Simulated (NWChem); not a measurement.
## Run report: BH5S, single-point calculation

System: BH5S.
Method: HF/3-21G, RHF (NWChem 7.3.0).

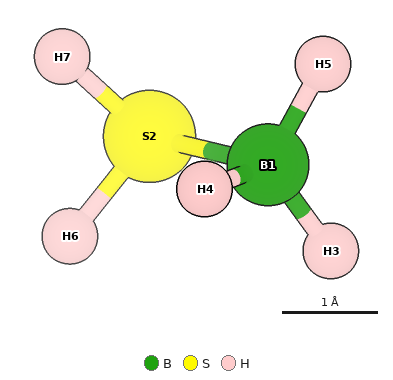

**Figure 1.** The input geometry (ball-and-stick view, seen at a tilt; atoms are numbered from 1 in the order of the input). Bond lengths as drawn: B–H 1.20 to 1.21 Å, B–S 1.97 Å and H–S 1.35 Å.

**Input**
```
START run
memory total 2200 mb
charge 0

GEOMETRY units angstrom noautosym nocenter noautoz
 B    -1.931160    1.426750    7.070500
 S    -2.705300    0.364720    5.596250
 H    -2.520910    2.469340    6.918470
 H    -0.742140    1.458190    6.893430
 H    -2.312530    0.787670    8.021340
 H    -2.131150    0.882850    4.494530
 H    -1.930360   -0.735080    5.553740
END

BASIS spherical bse
 * library 3-21G
END

SCF
 singlet
 rhf
 thresh 1e-08
 maxiter 80
 noprint "final vectors analysis"
END

TASK scf energy
```

Launch command:
```bash
nwchem run.nw > run.out
```

**Log**
```
Northwest Computational Chemistry Package (NWChem) 7.3.0
             --------------------------------------------------------

           Job information
           ---------------

    nwchem branch   = 7.3.0
    use scalapack   = T
    input           = run.nw
    prefix          = run.
    data base       = ./run.db
    status          = startup
    nproc           =        1

           Memory information
           ------------------

    heap     =     72089598 doubles =      550.0 Mbytes
    stack    =     72089595 doubles =      550.0 Mbytes
    global   =    144179200 doubles =     1100.0 Mbytes (distinct from heap & stack)
    total    =    288358393 doubles =     2200.0 Mbytes
    verify   = yes
    hardfail = no

           Directory information
           ---------------------

  0 permanent = .
  0 scratch   = .

                                NWChem Input Module
                                -------------------

 Scaling coordinates for geometry "geometry" by  1.889725989
 (inverse scale =  0.529177249)

                             Geometry "geometry" -> ""
                             -------------------------

 Output coordinates in angstroms (scale by  1.889725989 to convert to a.u.)

  No.       Tag          Charge          X              Y              Z
 ---- ---------------- ---------- -------------- -------------- --------------
    1 B                    5.0000    -1.93116000     1.42675000     7.07050000
    2 S                   16.0000    -2.70530000     0.36472000     5.59625000
    3 H                    1.0000    -2.52091000     2.46934000     6.91847000
    4 H                    1.0000    -0.74214000     1.45819000     6.89343000
    5 H                    1.0000    -2.31253000     0.78767000     8.02134000
    6 H                    1.0000    -2.13115000     0.88285000     4.49453000
    7 H                    1.0000    -1.93036000    -0.73508000     5.55374000

      Atomic Mass
      -----------

      B                 11.009310
      S                 31.972070
      H                  1.007825

 Effective nuclear repulsion energy (a.u.)      54.7452801213

            Nuclear Dipole moment (a.u.)
            ----------------------------
        X                 Y               Z
 ---------------- ---------------- ----------------
  -118.2546870983    33.6980473626   296.2599210309

            XYZ format geometry
            -------------------
     7
 geometry
 B                    -1.93116000     1.42675000     7.07050000
 S                    -2.70530000     0.36472000     5.59625000
 H                    -2.52091000     2.46934000     6.91847000
 H                    -0.74214000     1.45819000     6.89343000
 H                    -2.31253000     0.78767000     8.02134000
 H                    -2.13115000     0.88285000     4.49453000
 H                    -1.93036000    -0.73508000     5.55374000

 ==============================================================================
                                internuclear distances
 ------------------------------------------------------------------------------
       center one      |      center two      | atomic units |  angstroms
 ------------------------------------------------------------------------------
    2 S                |   1 B                |     3.73220  |     1.97500
    3 H                |   1 B                |     2.28173  |     1.20744
    4 H                |   1 B                |     2.27248  |     1.20254
    5 H                |   1 B                |     2.28177  |     1.20746
    6 H                |   2 S                |     2.54370  |     1.34607
    7 H                |   2 S                |     2.54370  |     1.34607
 ------------------------------------------------------------------------------
                         number of included internuclear distances:          6
 ==============================================================================

 ==============================================================================
                                 internuclear angles
 ------------------------------------------------------------------------------
        center 1       |       center 2       |       center 3       |  degrees
 ------------------------------------------------------------------------------
    2 S                |   1 B                |   3 H                |   100.30
    2 S                |   1 B                |   4 H                |   106.96
    2 S                |   1 B                |   5 H                |   100.33
    3 H                |   1 B                |   4 H                |   116.22
    3 H                |   1 B                |   5 H                |   113.70
    4 H                |   1 B                |   5 H                |   116.24
    1 B                |   2 S                |   6 H                |   103.70
    1 B                |   2 S                |   7 H                |   103.73
    6 H                |   2 S                |   7 H                |    92.47
 ------------------------------------------------------------------------------
                            number of included internuclear angles:          9
 ==============================================================================

 Summary of "ao basis" -> "" (spherical)
 ------------------------------------------------------------------------------
       Tag                 Description            Shells   Functions and Types
 ---------------- ------------------------------  ------  ---------------------
 *                           3-21G                    on all atoms

                      Basis "ao basis" -> "ao basis" (spherical)
                      -----
  [basis functions not shown]

 Summary of "ao basis" -> "ao basis" (spherical)
 ------------------------------------------------------------------------------
       Tag                 Description            Shells   Functions and Types
 ---------------- ------------------------------  ------  ---------------------
 B                           3-21G                   5        9   3s2p
 S                           3-21G                   7       13   4s3p
 H                           3-21G                   2        2   2s

                                 NWChem SCF Module
                                 -----------------

  ao basis        = "ao basis"
  functions       =    32
  atoms           =     7
  closed shells   =    13
  open shells     =     0
  charge          =   0.00
  wavefunction    = RHF
  input vectors   = atomic
  output vectors  = ./run.movecs
  use symmetry    = F
  symmetry adapt  = F

 Summary of "ao basis" -> "ao basis" (spherical)
 ------------------------------------------------------------------------------
       Tag                 Description            Shells   Functions and Types
 ---------------- ------------------------------  ------  ---------------------
 B                           3-21G                   5        9   3s2p
 S                           3-21G                   7       13   4s3p
 H                           3-21G                   2        2   2s

 Forming initial guess at       0.0s

      Superposition of Atomic Density Guess
      -------------------------------------

 Sum of atomic energies:        -422.41314324

      Non-variational initial energy
      ------------------------------

 Total energy =    -423.226082
 1-e energy   =    -690.488462
 2-e energy   =     212.517100
 HOMO         =      -0.347031
 LUMO         =       0.115023

 Starting SCF solution at       0.0s

 ----------------------------------------------
         Quadratically convergent ROHF

 Convergence threshold     :          1.000E-08
 Maximum no. of iterations :           80
 Final Fock-matrix accuracy:          1.000E-10
 ----------------------------------------------

              iter       energy          gnorm     gmax       time
             ----- ------------------- --------- --------- --------
                 1     -422.8958282102  5.72D-01  1.55D-01      0.1
                 2     -422.9329231626  1.27D-01  5.38D-02      0.1
                 3     -422.9350033940  5.46D-03  2.01D-03      0.2
                 4     -422.9350078558  1.07D-05  2.96D-06      0.3
                 5     -422.9350078558  7.27D-10  2.53D-10      0.5

       Final RHF  results
       ------------------

         Total SCF energy =   -422.935007855818
      One-electron energy =   -690.914935592572
      Two-electron energy =    213.234647615476
 Nuclear repulsion energy =     54.745280121278

        Time for solution =      0.4s

             Final eigenvalues
             -----------------

              1
    1  -91.3896
    2   -8.9938
    3   -7.5113
    4   -6.6674
    5   -6.6667
    6   -6.6637
    7   -1.0799
    8   -0.7118
    9   -0.6483
   10   -0.5552
   11   -0.4640
   12   -0.4404
   13   -0.4307
   14    0.1397
   15    0.1644
   16    0.2288
   17    0.3291
   18    0.3468
   19    0.3972
   20    0.6287
   21    0.6372
   22    0.6484
   23    0.6773

 center of mass
 --------------
 x =  -4.62262886 y =   1.26988130 z =  11.36877445

 moments of inertia (a.u.)
 ------------------
         147.469508191182         -26.393726589315         -37.289559944330
         -26.393726589315         123.052699660396         -56.358052655801
         -37.289559944330         -56.358052655801          84.304661326328

  Mulliken analysis of the total density
  --------------------------------------

    Atom       Charge   Shell Charges
 -----------   ------   -------------------------------------------------------
    1 B    5     5.25   1.99  0.36  1.30  0.87  0.73
    2 S   16    16.01   2.00  1.96  5.89  1.01  2.51  0.93  1.70
    3 H    1     1.01   0.45  0.56
    4 H    1     1.03   0.45  0.57
    5 H    1     1.01   0.45  0.56
    6 H    1     0.85   0.43  0.42
    7 H    1     0.85   0.43  0.42

       Multipole analysis of the density wrt the origin
       ------------------------------------------------

     L   x y z        total         open         nuclear
     -   - - -        -----         ----         -------
     0   0 0 0     -0.000000      0.000000     26.000000

     1   1 0 0      0.090796      0.000000   -118.254687
     1   0 1 0     -0.896590      0.000000     33.698047
     1   0 0 1     -1.385607      0.000000    296.259921

     2   2 0 0    -20.205800      0.000000    558.039179
     2   1 1 0      2.850976      0.000000   -139.823013
     2   1 0 1      5.796531      0.000000  -1328.112567
     2   0 2 0    -19.971669      0.000000     80.243806
     2   0 1 1    -13.242271      0.000000    415.800141
     2   0 0 2    -49.837174      0.000000   3434.718948

 Task  times  cpu:        0.5s     wall:        0.5s
 Total times  cpu:        0.5s     wall:        0.5s
```

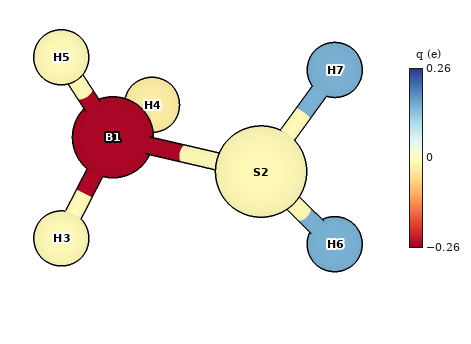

**Figure 2.** Mulliken charges, as the colour of each atom (ball-and-stick view, seen at an oblique angle; atoms are numbered from 1 in the order of the input). By element: B −0.25, S −0.01 and H −0.03 to +0.15 e.

**Results in brief**

```csv
quantity,value
outcome,converged
total energy,−422.935008 hartree
basis functions,32
dipole moment,4.20 D
hardware,"1 thread of Intel Xeon (Sapphire Rapids), 16 GiB of memory available, shared host"
wall time,0.98 s
peak memory,0.098 GiB
```
